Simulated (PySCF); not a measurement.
# C₄H₁₂Pb: NMR shieldings

Aim: compute the NMR shieldings of C₄H₁₂Pb (`[CH3][Pb]([CH3])([CH3])[CH3]`).

Programs: PySCF 2.14.0, with routines of our own; each step states its level. All values are computed. Atoms count from 0.

## (1) The system as given

17 atoms, charge 0, multiplicity 1; geometry from: GFN2-xTB.

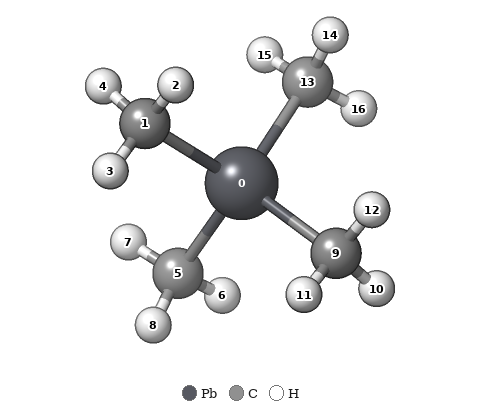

The starting geometry (lead dark grey, carbon grey, hydrogen white); sticks join atoms by distance alone.

## (2) NMR shieldings: PBE/pcJ-1 Pb:dyall-v2z, spin-free

What the job is given:

```
{"job": {"xc": "PBE", "basis": {"default": "pcJ-1", "Pb": "dyall-v2z"}, "rel": "sf", "two": true, "kind": "hnmr"}, "charge": 0, "multiplicity": 1}
Pb     0.002820     0.001320    -0.002930
C     -0.007450    -0.014060     2.296190
H     -1.025570     0.065370     2.650840
H      0.567870     0.822310     2.668810
H      0.426650    -0.936510     2.656510
C      2.172770     0.003950    -0.769990
H      2.174490    -0.114610    -1.844480
H      2.717210    -0.814000    -0.318980
H      2.651600     0.938240    -0.511830
C     -1.083860     1.883900    -0.750940
H     -0.965550     1.974090    -1.821620
H     -0.664500     2.755870    -0.268490
H     -2.135220     1.811860    -0.510250
C     -1.080670    -1.872380    -0.776840
H     -2.052630    -1.951570    -0.309090
H     -0.495430    -2.749630    -0.538110
H     -1.202540    -1.804180    -1.848800
```

Method: PBE/pcJ-1 Pb:dyall-v2z GIAO NMR shielding, X2C without spin-orbit coupling but with the spin-dependent field terms, Gaussian nuclei, gas phase.

Command:

```console
OMP_NUM_THREADS=1 python heavy_run.py task.json out
```

One launch serves the whole session: the jobs run in the order shown.

The log of the run:

```text
spin-free SCF
coarse grid: 59048 points
cycle   1  E = -21045.5611454681  dE = -1.167e+00  |g| = 2.588e+00  |ddm| = 3.238e+00
cycle   2  E = -21045.2631724888  dE =  2.980e-01  |g| = 1.418e+00  |ddm| = 1.906e+00
cycle   3  E = -21045.3305648691  dE = -6.739e-02  |g| = 1.457e+00  |ddm| = 2.336e+00
cycle   4  E = -21045.7305605919  dE = -4.000e-01  |g| = 1.412e-01  |ddm| = 1.097e+00
cycle   5  E = -21045.7344248538  dE = -3.864e-03  |g| = 6.518e-02  |ddm| = 1.436e-01
cycle   6  E = -21045.7346137237  dE = -1.889e-04  |g| = 9.683e-03  |ddm| = 1.939e-02
cycle   7  E = -21045.7346307309  dE = -1.701e-05  |g| = 1.659e-03  |ddm| = 1.504e-02
cycle   8  E = -21045.7346310667  dE = -3.358e-07  |g| = 9.970e-04  |ddm| = 2.742e-03
final grid: 124280 points
cycle   9  E = -21045.7274461207  dE = -4.813e-04  |g| = 1.264e-01  |ddm| = 3.661e-03
cycle  10  E = -21045.7274392561  dE =  6.865e-06  |g| = 5.436e-03  |ddm| = 8.627e-03
cycle  11  E = -21045.7274022905  dE =  3.697e-05  |g| = 1.257e-02  |ddm| = 2.010e-02
cycle  12  E = -21045.7274476532  dE = -4.536e-05  |g| = 1.029e-04  |ddm| = 1.405e-02
cycle  13  E = -21045.7274476562  dE = -2.976e-09  |g| = 3.552e-05  |ddm| = 1.602e-04
converged SCF energy = -21045.7274476562
two-component SCF
cycle   1  E = -21045.7274476564  dE = -2.105e+04  |FDS-SDF| = 3.552e-05
cycle   2  E = -21045.7274476562  dE =  1.710e-10  |FDS-SDF| = 5.551e-05
converged, E = -21045.7274476562

Field gradients (au) and densities at the nuclei (bohr^-3)
atom        Vxx        Vyy        Vzz        centre      nuclear mean
  0 Pb    -0.0041    -0.0263     0.0303    2721443.743    2476788.627
  1 C     -0.0437    -0.0438     0.0876        126.067        126.065
  2 H     -0.1600    -0.1662     0.3261          0.485          0.485
  3 H     -0.1596    -0.1660     0.3256          0.485          0.485
  4 H     -0.1597    -0.1660     0.3257          0.485          0.485
  5 C     -0.0448    -0.0450     0.0898        126.068        126.066
  6 H     -0.1600    -0.1662     0.3262          0.485          0.485
  7 H     -0.1598    -0.1661     0.3259          0.485          0.485
  8 H     -0.1598    -0.1662     0.3260          0.485          0.485
  9 C     -0.0440    -0.0443     0.0882        126.068        126.065
 10 H     -0.1599    -0.1663     0.3263          0.485          0.485
 11 H     -0.1598    -0.1661     0.3258          0.485          0.485
 12 H     -0.1600    -0.1663     0.3262          0.485          0.485
 13 C     -0.0436    -0.0442     0.0878        126.067        126.065
 14 H     -0.1594    -0.1658     0.3252          0.484          0.484
 15 H     -0.1597    -0.1660     0.3257          0.485          0.485
 16 H     -0.1599    -0.1663     0.3262          0.485          0.485
without picture change
  0 Pb                           0.0382                   7265646.023

Core orbital energies (eV)
atom   shell        mean    spread
  0 Pb 1s       -87757.099   0.000
  0 Pb 2s       -15692.599   0.000
  0 Pb 3s        -3767.113   0.000
  0 Pb 4s         -852.088   0.000
  0 Pb 5s         -142.540   0.000
  0 Pb 2p1/2    -13533.076   0.000
  0 Pb 2p3/2    -13533.076   0.000
  0 Pb 3p1/2     -3144.144   0.000
  0 Pb 3p3/2     -3144.143   0.000
  0 Pb 4p1/2      -646.542   0.000
  0 Pb 4p3/2      -646.541   0.000
  0 Pb 5p1/2       -85.302   0.000
  0 Pb 5p3/2       -85.302   0.000
  0 Pb 3d3/2     -2476.240   0.000
  0 Pb 3d5/2     -2476.239   0.002
  0 Pb 4d3/2      -399.890   0.000
  0 Pb 4d5/2      -399.888   0.000
  0 Pb 5d3/2       -20.397   0.001
  0 Pb 5d5/2       -20.298   0.145
  0 Pb 4f5/2      -131.655   0.000
  0 Pb 4f7/2      -131.653   0.002

Shielding tensors (ppm)
atom      isotropic    diamagn.    paramagn.     s11        s22        s33       span
  0 Pb    11021.09     8741.99     2279.11   11019.13   11020.28   11023.87       4.74
  1 C       177.22      250.73      -73.51     166.63     166.80     198.25      31.62
  2 H        31.27       30.96        0.32      25.11      28.19      40.51      15.40
  3 H        31.26       30.93        0.33      25.10      28.15      40.52      15.42
  4 H        31.26       30.93        0.33      25.10      28.16      40.51      15.41
  5 C       177.13      250.69      -73.56     166.33     166.71     198.34      32.01
  6 H        31.26       30.93        0.33      25.09      28.18      40.50      15.41
  7 H        31.26       30.92        0.34      25.10      28.17      40.51      15.41
  8 H        31.25       30.91        0.34      25.09      28.15      40.49      15.40
  9 C       177.27      250.77      -73.51     166.65     166.83     198.32      31.67
 10 H        31.26       30.93        0.33      25.09      28.15      40.52      15.43
 11 H        31.26       30.94        0.32      25.08      28.19      40.52      15.44
 12 H        31.26       30.95        0.31      25.09      28.19      40.51      15.42
 13 C       177.26      250.75      -73.50     166.42     167.05     198.30      31.88
 14 H        31.26       30.93        0.33      25.10      28.17      40.51      15.41
 15 H        31.26       30.94        0.32      25.08      28.19      40.51      15.43
 16 H        31.26       30.93        0.32      25.09      28.16      40.52      15.44
```

Wall time 3 min (1 thread of AMD EPYC 7R43, shared host); peak memory 2.2 GiB.

## (3) NMR shieldings: PBE/pcJ-1 Pb:dyall-v2z, non-relativistic

Settings changed since step 2:

```diff
@@ -1,2 +1,2 @@
-{"job": {"xc": "PBE", "basis": {"default": "pcJ-1", "Pb": "dyall-v2z"}, "rel": "sf", "two": true, "kind": "hnmr"}, "charge": 0, "multiplicity": 1}
+{"job": {"xc": "PBE", "basis": {"default": "pcJ-1", "Pb": "dyall-v2z"}, "rel": "nr", "kind": "hnmr"}, "charge": 0, "multiplicity": 1}
 Pb     0.002820     0.001320    -0.002930
```

Level: PBE/pcJ-1 Pb:dyall-v2z GIAO NMR shielding, non-relativistic, Gaussian nuclei, gas phase.

The log of the run:

```text
non-relativistic SCF
coarse grid: 59048 points
cycle   1  E = -19682.7342974117  dE = -4.438e+03  |g| = 4.346e+01  |ddm| = 9.952e+00
cycle   2  E = -19681.4800459507  dE =  1.254e+00  |g| = 1.582e+01  |ddm| = 6.073e+00
cycle   3  E = -19681.5828730038  dE = -1.028e-01  |g| = 1.125e+01  |ddm| = 7.187e+00
cycle   4  E = -19686.1177309912  dE = -4.535e+00  |g| = 1.630e+00  |ddm| = 4.645e+00
cycle   5  E = -19686.3131945512  dE = -1.955e-01  |g| = 7.861e-01  |ddm| = 2.168e+00
cycle   6  E = -19686.4417520155  dE = -1.286e-01  |g| = 1.987e-01  |ddm| = 9.578e-01
cycle   7  E = -19686.4498165216  dE = -8.065e-03  |g| = 2.982e-02  |ddm| = 1.752e-01
cycle   8  E = -19686.4499998126  dE = -1.833e-04  |g| = 7.737e-03  |ddm| = 4.730e-02
cycle   9  E = -19686.4500198426  dE = -2.003e-05  |g| = 7.460e-04  |ddm| = 1.427e-02
cycle  10  E = -19686.4500198063  dE =  3.627e-08  |g| = 7.794e-04  |ddm| = 1.532e-03
final grid: 124280 points
cycle  11  E = -19686.4491088715  dE = -2.298e-08  |g| = 4.937e-03  |ddm| = 2.741e-03
cycle  12  E = -19686.4491064837  dE =  2.388e-06  |g| = 3.376e-03  |ddm| = 5.376e-03
cycle  13  E = -19686.4491067626  dE = -2.789e-07  |g| = 3.217e-03  |ddm| = 7.072e-03
cycle  14  E = -19686.4491096084  dE = -2.846e-06  |g| = 6.519e-05  |ddm| = 3.460e-03
cycle  15  E = -19686.4491096087  dE = -2.765e-10  |g| = 4.733e-06  |ddm| = 5.130e-05
converged SCF energy = -19686.4491096087
check of the scalar solution
cycle   1  E = -19686.4491096087  dE = -1.969e+04  |FDS-SDF| = 4.733e-06
cycle   2  E = -19686.4491096085  dE =  1.164e-10  |FDS-SDF| = 8.136e-06
converged, E = -19686.4491096085

Field gradients (au) and densities at the nuclei (bohr^-3)
atom        Vxx        Vyy        Vzz        centre      nuclear mean
  0 Pb     0.0004     0.0188    -0.0192     389900.342     387335.156
  1 C     -0.0068    -0.0069     0.0137        125.459        125.457
  2 H     -0.1596    -0.1679     0.3275          0.484          0.484
  3 H     -0.1592    -0.1677     0.3269          0.484          0.484
  4 H     -0.1593    -0.1677     0.3270          0.484          0.484
  5 C     -0.0078    -0.0081     0.0159        125.460        125.457
  6 H     -0.1596    -0.1679     0.3275          0.484          0.484
  7 H     -0.1595    -0.1678     0.3273          0.484          0.484
  8 H     -0.1595    -0.1679     0.3273          0.484          0.484
  9 C     -0.0069    -0.0073     0.0142        125.459        125.457
 10 H     -0.1596    -0.1681     0.3276          0.484          0.484
 11 H     -0.1594    -0.1678     0.3272          0.484          0.484
 12 H     -0.1596    -0.1680     0.3276          0.484          0.484
 13 C     -0.0067    -0.0072     0.0139        125.459        125.457
 14 H     -0.1591    -0.1675     0.3265          0.484          0.484
 15 H     -0.1594    -0.1677     0.3271          0.484          0.484
 16 H     -0.1595    -0.1680     0.3275          0.484          0.484

Core orbital energies (eV)
atom   shell        mean    spread
  0 Pb 1s       -78985.998   0.000
  0 Pb 2s       -13307.031   0.000
  0 Pb 3s        -3171.136   0.000
  0 Pb 4s         -700.913   0.000
  0 Pb 5s         -113.521   0.000
  0 Pb 2p       -12815.198   0.000
  0 Pb 3p        -2936.900   0.000
  0 Pb 4p         -598.055   0.000
  0 Pb 5p          -79.092   0.001
  0 Pb 3d        -2499.347   0.002
  0 Pb 4d         -408.087   0.003
  0 Pb 5d          -23.699   0.098
  0 Pb 4f         -150.795   0.003

Shielding tensors (ppm)
atom      isotropic    diamagn.    paramagn.     s11        s22        s33       span
  0 Pb     5507.88    10062.99    -4555.11    5506.17    5507.08    5510.37       4.20
  1 C       195.19      253.09      -57.89     193.66     193.81     198.12       4.47
  2 H        32.00       31.14        0.86      25.22      28.84      41.94      16.71
  3 H        31.98       31.11        0.87      25.21      28.79      41.95      16.73
  4 H        31.98       31.12        0.87      25.21      28.80      41.94      16.73
  5 C       195.16      253.04      -57.89     193.43     193.80     198.23       4.79
  6 H        31.99       31.11        0.87      25.20      28.83      41.93      16.73
  7 H        31.99       31.11        0.88      25.20      28.82      41.94      16.74
  8 H        31.97       31.10        0.88      25.20      28.80      41.92      16.72
  9 C       195.30      253.13      -57.83     193.76     193.93     198.21       4.46
 10 H        31.98       31.11        0.87      25.20      28.80      41.96      16.76
 11 H        31.99       31.13        0.86      25.19      28.84      41.95      16.76
 12 H        31.99       31.13        0.86      25.19      28.85      41.94      16.74
 13 C       195.26      253.11      -57.84     193.48     194.12     198.19       4.71
 14 H        31.98       31.12        0.87      25.20      28.81      41.94      16.74
 15 H        31.99       31.12        0.86      25.18      28.84      41.93      16.75
 16 H        31.98       31.12        0.87      25.19      28.81      41.95      16.75
```

It took 71 s on 1 thread of AMD EPYC 7R43, shared host; peak memory 1.8 GiB.

## (4) NMR shieldings: GIAO PBE/pcJ-1 Pb:def2-TZVP, core potentials from Rb on, else non-relativistic

Settings changed since step 3:

```diff
@@ -1,2 +1,2 @@
-{"job": {"xc": "PBE", "basis": {"default": "pcJ-1", "Pb": "dyall-v2z"}, "rel": "nr", "kind": "hnmr"}, "charge": 0, "multiplicity": 1}
+{"job": {"xc": "PBE", "basis": {"default": "pcJ-1", "Pb": "def2-TZVP"}, "rel": "ecp", "pop": false, "kind": "hnmr"}, "charge": 0, "multiplicity": 1}
 Pb     0.002820     0.001320    -0.002930
```

With the program's defaults for keys left out, this is: GIAO PBE/pcJ-1 Pb:def2-TZVP NMR shielding, scalar-relativistic core potentials on the heavy atoms, no spin-orbit coupling, gas phase.

The log of the run:

```text
coarse grid: 59048 points
cycle   1  E = -350.5613828975  dE = -3.052e+01  |g| = 2.657e+00  |ddm| = 1.086e+01
cycle   2  E = -314.4307615361  dE =  3.613e+01  |g| = 8.003e+00  |ddm| = 2.594e+01
cycle   3  E = -352.0623241258  dE = -3.763e+01  |g| = 9.284e-01  |ddm| = 2.536e+01
cycle   4  E = -352.0473698358  dE =  1.495e-02  |g| = 9.724e-01  |ddm| = 1.899e+00
cycle   5  E = -352.2758605795  dE = -2.285e-01  |g| = 6.150e-02  |ddm| = 7.674e-01
cycle   6  E = -352.2764109866  dE = -5.504e-04  |g| = 3.404e-02  |ddm| = 7.239e-02
cycle   7  E = -352.2766953676  dE = -2.844e-04  |g| = 1.271e-02  |ddm| = 4.559e-02
cycle   8  E = -352.2767413779  dE = -4.601e-05  |g| = 2.497e-03  |ddm| = 1.691e-02
cycle   9  E = -352.2767425842  dE = -1.206e-06  |g| = 7.045e-04  |ddm| = 2.880e-03
final grid: 124280 points
cycle  10  E = -352.2766925323  dE =  7.684e-09  |g| = 8.820e-04  |ddm| = 2.539e-03
cycle  11  E = -352.2766922915  dE =  2.409e-07  |g| = 1.289e-03  |ddm| = 2.090e-03
cycle  12  E = -352.2766926545  dE = -3.630e-07  |g| = 3.463e-04  |ddm| = 1.523e-03
cycle  13  E = -352.2766926846  dE = -3.016e-08  |g| = 1.381e-05  |ddm| = 3.335e-04
cycle  14  E = -352.2766926847  dE = -5.605e-11  |g| = 2.743e-06  |ddm| = 1.930e-05
converged SCF energy = -352.2766926847

GIAO shielding tensors (ppm)
atom      isotropic    diamagn.    paramagn.     s11        s22        s33       span
  0 Pb         nan         nan         nan        nan        nan        nan        nan
  1 C      177.076     252.984     -75.908    167.952    168.130    195.148     27.196
  2 H       31.252      31.165       0.087     25.588     28.573     39.595     14.007
  3 H       31.240      31.134       0.106     25.579     28.529     39.610     14.031
  4 H       31.238      31.138       0.100     25.576     28.536     39.601     14.025
  5 C      176.972     252.951     -75.979    167.651    168.019    195.244     27.593
  6 H       31.238      31.136       0.102     25.569     28.556     39.587     14.018
  7 H       31.240      31.133       0.107     25.571     28.553     39.598     14.027
  8 H       31.226      31.118       0.108     25.565     28.532     39.582     14.017
  9 C      177.112     253.019     -75.907    167.971    168.149    195.216     27.245
 10 H       31.238      31.134       0.104     25.570     28.534     39.611     14.040
 11 H       31.245      31.149       0.095     25.561     28.571     39.601     14.040
 12 H       31.241      31.156       0.085     25.562     28.574     39.588     14.026
 13 C      177.109     252.999     -75.889    167.759    168.376    195.192     27.433
 14 H       31.241      31.139       0.102     25.579     28.547     39.598     14.019
 15 H       31.236      31.146       0.090     25.554     28.567     39.587     14.033
 16 H       31.238      31.139       0.098     25.565     28.543     39.606     14.041
```

Run time: 75 s. Hardware: 1 thread of AMD EPYC 7R43, shared host; peak memory 1.5 GiB.

An atom whose core is replaced by a potential has no meaningful shielding, so its row holds no numbers.

## (5) Shieldings side by side

| run | Pb0 | C9 | C5 | C13 | C1 | H12 | H15 | time |
| --- | --- | --- | --- | --- | --- | --- | --- | --- |
| step 2, PBE/pcJ-1 Pb:dyall-v2z, spin-free with spin-dependent field terms | 11021.1 | 177.3 | 177.1 | 177.3 | 177.2 | 31.3 | 31.3 | 3 min |
| step 3, PBE/pcJ-1 Pb:dyall-v2z, non-relativistic | 5507.9 | 195.3 | 195.2 | 195.3 | 195.2 | 32.0 | 32.0 | 71 s |
| step 4, GIAO PBE/pcJ-1 Pb:def2-TZVP, core potentials from Rb on, else non-relativistic | – | 177.1 | 177.0 | 177.1 | 177.1 | 31.2 | 31.2 | 75 s |

## (6) Summary of results

| quantity | value |
| --- | --- |
| shieldings (step 2, PBE/pcJ-1 Pb:dyall-v2z, spin-free with spin-dependent field terms) | Pb0 11021.1, C1 177.2, C5 177.1, C9 177.3, C13 177.3 ppm |
| shieldings (step 3, PBE/pcJ-1 Pb:dyall-v2z, non-relativistic) | Pb0 5507.9, C1 195.2, C5 195.2, C9 195.3, C13 195.3 ppm |
| shieldings (step 4, GIAO PBE/pcJ-1 Pb:def2-TZVP, core potentials from Rb on, else non-relativistic) | C1 177.1, C5 177.0, C9 177.1, C13 177.1 ppm |

What this shows: The steps not marked spin–orbit leave spin-orbit coupling out. Pb0 moves most between the runs, by 5513 ppm; the labels say what changes from run to run. No run holds spin-orbit coupling, which is large for shieldings at and beside heavy atoms. The geometry comes from tight binding, which is rough for metal atoms, and these values hang on it.
